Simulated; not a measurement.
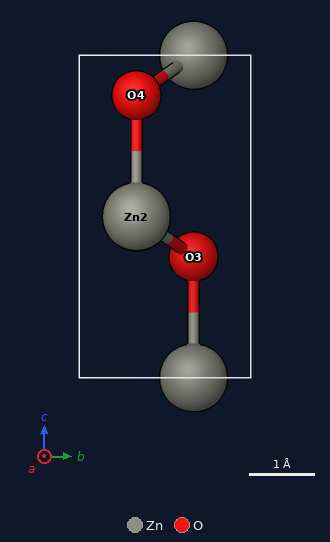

Fig. 1: The input geometry (ball-and-stick view of the cell of the calculation, along the a axis; atoms are numbered from 1 in the order of the input).

## Run report: ZnO, geometry relaxation (part 1 of 2)

System: ZnO (4 atoms in the cell).
Method: DFT, r2SCAN, PAW with the program's default frozen-core files, scalar-relativistic, no spin polarisation.

The structure was built on a prototype by a generator; it need not be a known phase. It belongs to a series of runs on one base structure; here: bulk cell relaxed. Figures and captions count atoms from 1; the log counts them from 0 in places.

### The input
```yaml
crystal:
  lattice:
    - [3.0550650385, 0.0, 0.0]
    - [-1.5275325192, 2.6457639335, 0.0]
    - [0.0, 0.0, 4.9797560127]
  atoms:
    - { symbol: Zn, position: [0.3333333333, 0.6666666667, 0.0] }
    - { symbol: Zn, position: [0.6666666667, 0.3333333333, 0.5] }
    - { symbol: O, position: [0.3333333333, 0.6666666667, 0.376] }
    - { symbol: O, position: [0.6666666667, 0.3333333333, 0.876] }
kpoints:
  mp_grid: { grid: [12, 12, 7] }
scf:
  occupations: { method: fermi_dirac, width: 0.02 }
hamiltonian:
  xc: r2scan
  pseudopotentials: { kind: paw }
output:
  forces: true
  stress: true
relax:
  f_tol: 0.005
  max_steps: 40
  cell: {}
```

Launched with:
```bash
dft run input.yaml --threads 3 --pin off --max-ram 8192MiB --backend cpu --events-out ev --progress --plain --runs-dir out
```

### Log
```
Engine: dft, x86_64-unknown-linux-gnu
Pseudopotentials: kind: paw
Pseudopotential: Zn, paw, valence charge 12, recommended cutoff 500 eV (meta_gga), Zn.paw
Pseudopotential: O, paw, valence charge 6, recommended cutoff 500 eV (meta_gga), O.paw
Functional definition: r2SCAN
  parameter k0 = 0.174
  parameter k1 = 0.065
  parameter a1 = 4.9479
  exchange = r2scan_x(k0 = k0, k1 = k1, a1 = a1)
  correlation = r2scan_c
Crystal: 4 atoms, lattice volume = 40.251 Å³
Basis set: ecut = 500 eV, 1039 PW (Γ), exchange–correlation on 96×96×160 points (64 copies of the dense FFT grid, shifted against one another)
Bands: 22, of which v1, the nominal top of the filled ones, is band 18 counted from 1 (17 counted from 0)
Symmetry: 12 space group operations
Space group: P63mc (ITA 186), of the structure as read, at distance tolerance 3.4e-5 Å
k-points: 76 of 1008 (time reversal used)
Non-local potential: Zn, projectors of the file, l = 0: 2, l = 1: 2, l = 2: 3, l = 3: 1
Non-local potential: O, projectors of the file, l = 0: 2, l = 1: 2, l = 2: 1
PAW form: soft (Blöchl's): semilocal exchange-correlation on the pseudo side does not see the compensation charge
PAW frozen core: Zn, regenerated for the run's functional (the file was generated under x = pbe(κ = 0.804, μ = 0.2195149727645171), c = pbe(β = 0.06672455060314922))
PAW frozen core: O, regenerated for the run's functional (the file was generated under x = pbe(κ = 0.804, μ = 0.2195149727645171), c = pbe(β = 0.06672455060314922))
PAW one-centre angular grid: Zn, 590 points (default); XC on 261 of its mesh's 2673 points in the sphere
PAW one-centre angular grid: O, 302 points (default); XC on 160 Gauss nodes
Initial density: superposition of atomic densities (neutral atoms: chi_scale 0, normalization atom), corrected by the library's trained network
Initial wavefunctions: pseudopotential atomic-orbital guess
Functional: x = r2scan, c = r2scan; τ floored in thin density (d = 2e-4 eV/Å³)
SCF iter   1: F=—  HF=-7789.162473 eV  |F-HF|=—  |Δ(HF+E_count)|=         —  Δρ=2.22e-2  dr2=9.65e-2  dr2_τ=1.55e-1  ethr=1.77e-3  ⟨swp⟩=5.9  Hψ=7675  notcnv=0
preconditioner: auto → none  [insulator: Δε(μ)=1.603 eV  Ē_g=14.958 eV  σ=0.020 eV  W_gap=1.00  n_scr=10 (ndim 8)  ℏωp=35.1 eV  f_vac=0.015  D(μ)=0.00/eV (n_scr^D=0)  ε∞_Penn≈6.5]
SCF iter   2: F=—  HF=-7789.213161 eV  |F-HF|=—  |Δ(HF+E_count)|=   5.07e-2  Δρ=4.93e-3  dr2=7.85e-3  dr2_τ=7.24e-4  ethr=2.68e-4  ⟨swp⟩=3.0  Hψ=4082  notcnv=0
SCF iter   3: F=—  HF=-7789.207648 eV  |F-HF|=—  |Δ(HF+E_count)|=   5.51e-3  Δρ=4.53e-3  dr2=2.93e-3  dr2_τ=2.09e-4  ethr=2.18e-5  ⟨swp⟩=2.7  Hψ=3280  notcnv=0
SCF iter   4: F=—  HF=-7789.207968 eV  |F-HF|=—  |Δ(HF+E_count)|=   3.21e-4  Δρ=1.54e-3  dr2=6.89e-4  dr2_τ=8.94e-5  ethr=8.14e-6  ⟨swp⟩=2.8  Hψ=3276  notcnv=0
SCF iter   5: F=—  HF=-7789.207855 eV  |F-HF|=—  |Δ(HF+E_count)|=   1.14e-4  Δρ=1.79e-4  dr2=1.24e-5  dr2_τ=1.41e-6  ethr=1.91e-6  ⟨swp⟩=2.1  Hψ=3143  notcnv=0
SCF iter   6: F=—  HF=-7789.207851 eV  |F-HF|=—  |Δ(HF+E_count)|=   3.80e-6  Δρ=9.15e-5  dr2=2.44e-6  dr2_τ=2.06e-7  ethr=3.44e-8  ⟨swp⟩=2.0  Hψ=2991  notcnv=0
SCF iter   7: F=—  HF=-7789.207851 eV  |F-HF|=—  |Δ(HF+E_count)|=   3.30e-7  Δρ=3.44e-5  dr2=3.63e-7  dr2_τ=7.86e-9  ethr=6.79e-9  ⟨swp⟩=2.1  Hψ=2985  notcnv=0
SCF iter   8: F=-7789.207851 eV  HF=-7789.207851 eV  |F-HF|=9.39e-9  |Δ(HF+E_count)|=   6.31e-8  Δρ=6.65e-6  dr2=1.37e-8  dr2_τ=3.06e-10  ethr=2.78e-10  ⟨swp⟩=4.4  Hψ=6215  notcnv=0
SCF 1 converged in 8 iterations: F = -7789.207851 eV  dr2 = 1.37e-8
  greatest PAW one-centre occupation: 0.987 electrons in one spin orbital (limit 2), on the Zn atom at site 0 (counted from 0), in its partial waves of l = 2
relax step   1: F+E_penalty+E_count = -7789.20785055 eV  Δ(F+E_penalty+E_count) = +0.000e0 eV  max|allowed force component| = 1.999e-2 eV/Å  Δτ_max = 0.0000 Å  P = +34.099 GPa  Ω = 40.251 Å³  (8 SCF iters, dr2 threshold 1.00e-7 eV, accepted)
Crystal: 4 atoms, lattice volume = 43.389 Å³
Basis set: ecut = 500 eV, 1099 PW (Γ), exchange–correlation on 96×96×160 points (64 copies of the dense FFT grid, shifted against one another)
Initial density: handed on by an earlier stage of this run
Initial wavefunctions: those handed on with the density
iter 1 solved again at ethr=7.11e-5 eV; its pass at ethr=3.10e-3 eV (dr2=2.56e-2 eV) is discarded
SCF iter   1: F=—  HF=-7789.581062 eV  |F-HF|=—  |Δ(HF+E_count)|=         —  Δρ=7.78e-3  dr2=2.45e-2  dr2_τ=9.38e-2  ethr=7.11e-5  ⟨swp⟩=1.6  Hψ=10528  notcnv=0
automatic band count: iteration 1 solves 21 bands in place of 22: the levels show a gap, and the empty bands left out lie too high to hold charge; the band table lists the bands solved (type scf.n_extra_bands for more)
preconditioner: auto → Resta (q_TF=auto, 2.645 Å⁻¹)  ε∞=7.5  [insulator: Δε(μ)=1.233 eV  Ē_g=13.244 eV  σ=0.020 eV  W_gap=1.00  n_scr=22 (ndim 8)  ℏωp=33.8 eV  f_vac=0.035  D(μ)=0.00/eV (n_scr^D=0)  ε∞_Penn≈7.5]
SCF iter   2: F=—  HF=-7789.679564 eV  |F-HF|=—  |Δ(HF+E_count)|=   9.85e-2  Δρ=4.48e-3  dr2=8.88e-3  dr2_τ=2.61e-4  ethr=6.81e-5  ⟨swp⟩=3.1  Hψ=3429  notcnv=0
SCF iter   3: F=—  HF=-7789.678450 eV  |F-HF|=—  |Δ(HF+E_count)|=   1.11e-3  Δρ=2.27e-3  dr2=1.83e-3  dr2_τ=3.09e-4  ethr=2.47e-5  ⟨swp⟩=3.1  Hψ=3217  notcnv=0
SCF iter   4: F=—  HF=-7789.678135 eV  |F-HF|=—  |Δ(HF+E_count)|=   3.15e-4  Δρ=1.16e-3  dr2=4.01e-4  dr2_τ=2.15e-5  ethr=5.08e-6  ⟨swp⟩=2.0  Hψ=2840  notcnv=0
SCF iter   5: F=—  HF=-7789.678234 eV  |F-HF|=—  |Δ(HF+E_count)|=   9.86e-5  Δρ=7.01e-4  dr2=1.74e-4  dr2_τ=1.60e-5  ethr=1.11e-6  ⟨swp⟩=2.0  Hψ=3174  notcnv=0
SCF iter   6: F=—  HF=-7789.678191 eV  |F-HF|=—  |Δ(HF+E_count)|=   4.30e-5  Δρ=1.56e-4  dr2=6.94e-6  dr2_τ=1.14e-6  ethr=4.84e-7  ⟨swp⟩=2.0  Hψ=2952  notcnv=0
SCF iter   7: F=-7789.678190 eV  HF=-7789.678190 eV  |F-HF|=6.76e-8  |Δ(HF+E_count)|=   6.72e-7  Δρ=3.01e-5  dr2=3.10e-7  dr2_τ=1.30e-8  ethr=1.11e-9  ⟨swp⟩=3.6  Hψ=8084  notcnv=0
SCF 2 converged in 7 iterations: F = -7789.678190 eV  dr2 = 3.10e-7
  greatest PAW one-centre occupation: 0.987 electrons in one spin orbital (limit 2), on the Zn atom at site 1 (counted from 0), in its partial waves of l = 2
relax step   2: F+E_penalty+E_count = -7789.67818985 eV  Δ(F+E_penalty+E_count) = -4.703e-1 eV  max|allowed force component| = 1.085e-2 eV/Å  Δτ_max = 0.0005 Å  P = +15.331 GPa  Ω = 43.389 Å³  energy of the carried Pulay correction = -2.634e-3 eV  (7 SCF iters, dr2 threshold 4.00e-7 eV, accepted)
Crystal: 4 atoms, lattice volume = 46.339 Å³
Basis set: ecut = 500 eV, 1165 PW (Γ), exchange–correlation on 96×96×160 points (64 copies of the dense FFT grid, shifted against one another)
iter 1 solved again at ethr=5.08e-5 eV; its pass at ethr=3.10e-3 eV (dr2=1.83e-2 eV) is discarded
SCF iter   1: F=—  HF=-7789.763665 eV  |F-HF|=—  |Δ(HF+E_count)|=         —  Δρ=6.17e-3  dr2=1.70e-2  dr2_τ=6.62e-2  ethr=5.08e-5  ⟨swp⟩=1.8  Hψ=10696  notcnv=0
automatic band count: iteration 1 solves 21 bands in place of 22: the levels show a gap, and the empty bands left out lie too high to hold charge; the band table lists the bands solved (type scf.n_extra_bands for more)
preconditioner: auto → Resta (q_TF=auto, 2.616 Å⁻¹)  ε∞=7.5  [insulator: Δε(μ)=1.168 eV  Ē_g=12.802 eV  σ=0.020 eV  W_gap=1.00  n_scr=22 (ndim 8)  ℏωp=32.7 eV  f_vac=0.045  D(μ)=0.00/eV (n_scr^D=0)  ε∞_Penn≈7.5]
SCF iter   2: F=—  HF=-7789.839207 eV  |F-HF|=—  |Δ(HF+E_count)|=   7.55e-2  Δρ=3.69e-3  dr2=6.45e-3  dr2_τ=2.03e-4  ethr=4.71e-5  ⟨swp⟩=3.7  Hψ=3502  notcnv=0
SCF iter   3: F=—  HF=-7789.838149 eV  |F-HF|=—  |Δ(HF+E_count)|=   1.06e-3  Δρ=1.61e-3  dr2=1.27e-3  dr2_τ=1.56e-4  ethr=1.79e-5  ⟨swp⟩=3.1  Hψ=3142  notcnv=0
SCF iter   4: F=—  HF=-7789.838113 eV  |F-HF|=—  |Δ(HF+E_count)|=   3.55e-5  Δρ=8.56e-4  dr2=2.71e-4  dr2_τ=1.30e-5  ethr=3.53e-6  ⟨swp⟩=2.4  Hψ=2963  notcnv=0
SCF iter   5: F=—  HF=-7789.838168 eV  |F-HF|=—  |Δ(HF+E_count)|=   5.52e-5  Δρ=3.61e-4  dr2=4.80e-5  dr2_τ=3.87e-6  ethr=7.53e-7  ⟨swp⟩=2.0  Hψ=2804  notcnv=0
SCF iter   6: F=—  HF=-7789.838159 eV  |F-HF|=—  |Δ(HF+E_count)|=   9.20e-6  Δρ=1.34e-4  dr2=6.19e-6  dr2_τ=8.14e-7  ethr=1.33e-7  ⟨swp⟩=2.0  Hψ=2945  notcnv=0
SCF iter   7: F=-7789.838158 eV  HF=-7789.838158 eV  |F-HF|=1.88e-7  |Δ(HF+E_count)|=   1.02e-6  Δρ=2.70e-5  dr2=2.86e-7  dr2_τ=1.04e-8  ethr=1.11e-9  ⟨swp⟩=4.8  Hψ=9491  notcnv=0
SCF 3 converged in 7 iterations: F = -7789.838158 eV  dr2 = 2.86e-7
relax step   3: F+E_penalty+E_count = -7789.83815783 eV  Δ(F+E_penalty+E_count) = -1.600e-1 eV  max|allowed force component| = 3.078e-2 eV/Å  Δτ_max = 0.0023 Å  P = +2.913 GPa  Ω = 46.339 Å³  energy of the carried Pulay correction = -4.938e-3 eV  (7 SCF iters, dr2 threshold 4.00e-7 eV, accepted)
Crystal: 4 atoms, lattice volume = 47.095 Å³
iter 1 solved again at ethr=2.56e-6 eV; its pass at ethr=3.10e-3 eV (dr2=9.21e-4 eV) is discarded
SCF iter   1: F=—  HF=-7789.841009 eV  |F-HF|=—  |Δ(HF+E_count)|=         —  Δρ=1.48e-3  dr2=9.47e-4  dr2_τ=4.09e-3  ethr=2.56e-6  ⟨swp⟩=2.4  Hψ=10525  notcnv=0
automatic band count: iteration 1 solves 21 bands in place of 22: the levels show a gap, and the empty bands left out lie too high to hold charge; the band table lists the bands solved (type scf.n_extra_bands for more)
preconditioner: auto → Resta (q_TF=auto, 2.609 Å⁻¹)  ε∞=7.4  [insulator: Δε(μ)=1.221 eV  Ē_g=12.793 eV  σ=0.020 eV  W_gap=1.00  n_scr=22 (ndim 8)  ℏωp=32.5 eV  f_vac=0.039  D(μ)=0.00/eV (n_scr^D=0)  ε∞_Penn≈7.4]
SCF iter   2: F=—  HF=-7789.845554 eV  |F-HF|=—  |Δ(HF+E_count)|=   4.55e-3  Δρ=9.46e-4  dr2=4.12e-4  dr2_τ=1.40e-5  ethr=2.56e-6  ⟨swp⟩=2.9  Hψ=3381  notcnv=0
SCF iter   3: F=—  HF=-7789.845485 eV  |F-HF|=—  |Δ(HF+E_count)|=   6.94e-5  Δρ=4.12e-4  dr2=7.79e-5  dr2_τ=1.03e-5  ethr=1.14e-6  ⟨swp⟩=2.3  Hψ=2881  notcnv=0
SCF iter   4: F=—  HF=-7789.845484 eV  |F-HF|=—  |Δ(HF+E_count)|=   6.60e-7  Δρ=1.99e-4  dr2=1.51e-5  dr2_τ=6.77e-7  ethr=2.16e-7  ⟨swp⟩=2.3  Hψ=2915  notcnv=0
SCF iter   5: F=—  HF=-7789.845487 eV  |F-HF|=—  |Δ(HF+E_count)|=   2.91e-6  Δρ=5.51e-5  dr2=1.20e-6  dr2_τ=6.26e-8  ethr=4.20e-8  ⟨swp⟩=2.0  Hψ=2802  notcnv=0
SCF iter   6: F=-7789.845487 eV  HF=-7789.845487 eV  |F-HF|=2.04e-7  |Δ(HF+E_count)|=   4.40e-8  Δρ=2.86e-5  dr2=2.70e-7  dr2_τ=2.91e-8  ethr=1.11e-9  ⟨swp⟩=6.0  Hψ=8121  notcnv=0
SCF 4 converged in 6 iterations: F = -7789.845487 eV  dr2 = 2.70e-7
relax step   4: F+E_penalty+E_count = -7789.84548686 eV  Δ(F+E_penalty+E_count) = -7.329e-3 eV  max|allowed force component| = 2.909e-2 eV/Å  Δτ_max = 0.0019 Å  P = +0.342 GPa  Ω = 47.095 Å³  energy of the carried Pulay correction = -5.503e-3 eV  (6 SCF iters, dr2 threshold 4.00e-7 eV, accepted)
Crystal: 4 atoms, lattice volume = 47.203 Å³
iter 1 solved again at ethr=7.53e-7 eV; its pass at ethr=3.10e-3 eV (dr2=2.71e-4 eV) is discarded
SCF iter   1: F=—  HF=-7789.845507 eV  |F-HF|=—  |Δ(HF+E_count)|=         —  Δρ=1.09e-3  dr2=2.53e-4  dr2_τ=1.52e-3  ethr=7.53e-7  ⟨swp⟩=3.6  Hψ=10511  notcnv=0
automatic band count: iteration 1 solves 21 bands in place of 22: the levels show a gap, and the empty bands left out lie too high to hold charge; the band table lists the bands solved (type scf.n_extra_bands for more)
preconditioner: auto → Resta (q_TF=auto, 2.608 Å⁻¹)  ε∞=7.4  [insulator: Δε(μ)=1.235 eV  Ē_g=12.807 eV  σ=0.020 eV  W_gap=1.00  n_scr=22 (ndim 8)  ℏωp=32.4 eV  f_vac=0.037  D(μ)=0.00/eV (n_scr^D=0)  ε∞_Penn≈7.4]
SCF iter   2: F=—  HF=-7789.845766 eV  |F-HF|=—  |Δ(HF+E_count)|=   2.58e-4  Δρ=5.16e-4  dr2=5.71e-5  dr2_τ=2.59e-6  ethr=7.02e-7  ⟨swp⟩=2.0  Hψ=3192  notcnv=0
SCF iter   3: F=—  HF=-7789.845761 eV  |F-HF|=—  |Δ(HF+E_count)|=   4.13e-6  Δρ=1.58e-4  dr2=7.90e-6  dr2_τ=1.43e-6  ethr=1.59e-7  ⟨swp⟩=2.0  Hψ=2812  notcnv=0
SCF iter   4: F=—  HF=-7789.845762 eV  |F-HF|=—  |Δ(HF+E_count)|=   2.14e-7  Δρ=5.05e-5  dr2=8.23e-7  dr2_τ=8.36e-8  ethr=2.20e-8  ⟨swp⟩=2.0  Hψ=2943  notcnv=0
SCF iter   5: F=-7789.845762 eV  HF=-7789.845763 eV  |F-HF|=6.58e-8  |Δ(HF+E_count)|=   9.00e-7  Δρ=1.74e-5  dr2=1.47e-7  dr2_τ=3.12e-9  ethr=8.75e-10  ⟨swp⟩=5.1  Hψ=7362  notcnv=0
SCF 5 converged in 5 iterations: F = -7789.845762 eV  dr2 = 1.47e-7
relax step   5: F+E_penalty+E_count = -7789.84576247 eV  Δ(F+E_penalty+E_count) = -2.756e-4 eV  max|allowed force component| = 1.751e-3 eV/Å  Δτ_max = 0.0036 Å  P = -0.008 GPa  Ω = 47.203 Å³  energy of the carried Pulay correction = -5.583e-3 eV  (5 SCF iters, dr2 threshold 3.15e-7 eV, accepted)
Initial wavefunctions: pseudopotential atomic-orbital guess (no wavefunctions were taken with the density)
iter 1 solved again at ethr=2.24e-7 eV; its pass at ethr=3.10e-3 eV (dr2=8.06e-5 eV) is discarded
SCF iter   1: F=—  HF=-7789.852318 eV  |F-HF|=—  |Δ(HF+E_count)|=         —  Δρ=8.23e-4  dr2=2.39e-5  dr2_τ=1.75e-5  ethr=2.24e-7  ⟨swp⟩=3.0  Hψ=12172  notcnv=0
preconditioner: auto → Resta (q_TF=auto, 2.608 Å⁻¹)  ε∞=6.8  [insulator: Δε(μ)=1.236 eV  Ē_g=13.509 eV  σ=0.020 eV  W_gap=1.00  n_scr=22 (ndim 8)  ℏωp=32.4 eV  f_vac=0.037  D(μ)=0.00/eV (n_scr^D=0)  ε∞_Penn≈6.8]
SCF iter   2: F=—  HF=-7789.852841 eV  |F-HF|=—  |Δ(HF+E_count)|=   5.22e-4  Δρ=5.65e-4  dr2=4.05e-5  dr2_τ=2.86e-5  ethr=6.63e-8  ⟨swp⟩=2.0  Hψ=2888  notcnv=0
SCF iter   3: F=—  HF=-7789.852934 eV  |F-HF|=—  |Δ(HF+E_count)|=   9.37e-5  Δρ=1.60e-4  dr2=1.86e-6  dr2_τ=3.65e-6  ethr=6.63e-8  ⟨swp⟩=2.0  Hψ=2888  notcnv=0
SCF iter   4: F=—  HF=-7789.852946 eV  |F-HF|=—  |Δ(HF+E_count)|=   1.18e-5  Δρ=1.98e-5  dr2=7.27e-8  dr2_τ=4.07e-8  ethr=5.17e-9  ⟨swp⟩=2.0  Hψ=3040  notcnv=0
SCF iter   5: F=—  HF=-7789.852946 eV  |F-HF|=—  |Δ(HF+E_count)|=   4.16e-7  Δρ=1.04e-5  dr2=3.19e-8  dr2_τ=6.64e-9  ethr=2.02e-10  ⟨swp⟩=2.0  Hψ=3040  notcnv=0
SCF iter   6: F=—  HF=-7789.852946 eV  |F-HF|=—  |Δ(HF+E_count)|=   2.82e-9  Δρ=4.41e-6  dr2=1.07e-9  dr2_τ=2.93e-9  ethr=8.87e-11  ⟨swp⟩=2.0  Hψ=3022  notcnv=0
SCF iter   7: F=—  HF=-7789.852946 eV  |F-HF|=—  |Δ(HF+E_count)|=   1.34e-8  Δρ=5.18e-7  dr2=9.63e-11  dr2_τ=6.60e-12  ethr=2.97e-12  ⟨swp⟩=2.0  Hψ=2946  notcnv=0
SCF iter   8: F=-7789.852946 eV  HF=-7789.852946 eV  |F-HF|=9.09e-13  |Δ(HF+E_count)|=  5.73e-11  Δρ=1.12e-7  dr2=6.91e-12  dr2_τ=3.61e-13  ethr=1.00e-12  ⟨swp⟩=4.0  Hψ=6070  notcnv=0
SCF 6 converged in 8 iterations: F = -7789.852946 eV  dr2 = 6.91e-12
```

Timing: the run behind this (4 atoms in its input) needed 18 s of wall time on 3 threads of Intel Xeon 6975P-C (Granite Rapids), with a peak memory of 0.56 GiB. The host was shared, so the time is rough. The program was a development build.
